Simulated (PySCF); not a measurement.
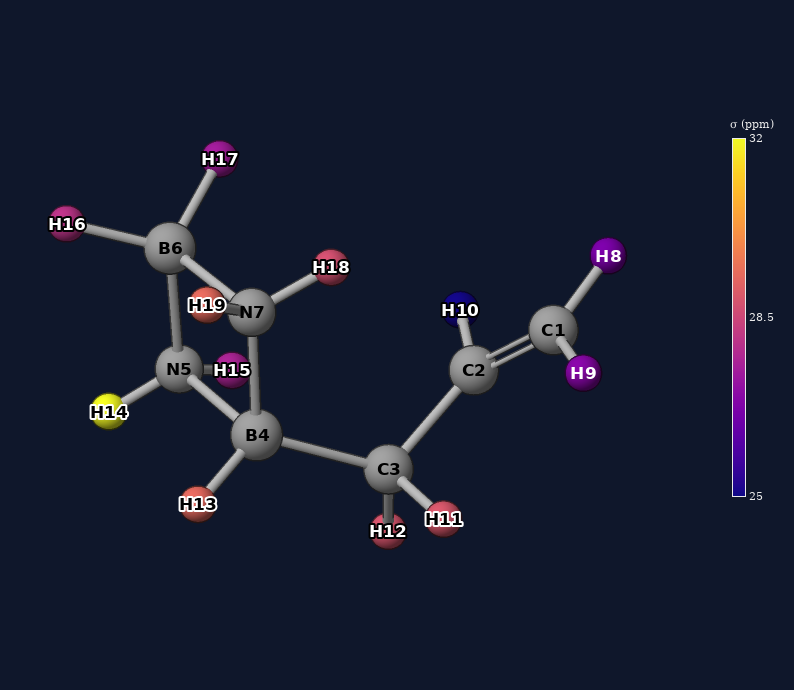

Atoms are coloured by their isotropic NMR shieldings (H only, the others grey). Geometry: a frame of a GFN2-xTB molecular-dynamics simulation, not a minimum. Properties computed with GIAO PBE0/pcSseg-1 NMR shielding, non-relativistic, gas phase (PySCF 2.14.0).

**Which H atom is the most shielded (lowest chemical shift)?**

H14 (31.95 ppm).

**Which H atom is the least shielded (highest chemical shift)?**

H10 (25.08 ppm).

**How wide is the range of H shifts?**

6.87 ppm.

List the isotropic NMR shieldings of the H atoms.

| atom | σ (ppm) |
| --- | --- |
| H8 | 26.71 |
| H9 | 26.92 |
| H10 | 25.08 |
| H11 | 28.89 |
| H12 | 28.85 |
| H13 | 29.31 |
| H14 | 31.95 |
| H15 | 27.66 |
| H16 | 28.04 |
| H17 | 27.46 |
| H18 | 28.74 |
| H19 | 29.33 |

The PBE0/pcSseg-1 NMR shielding run behind this (19 atoms in its input) took 63 s (wall time) on one thread (processor not recorded).
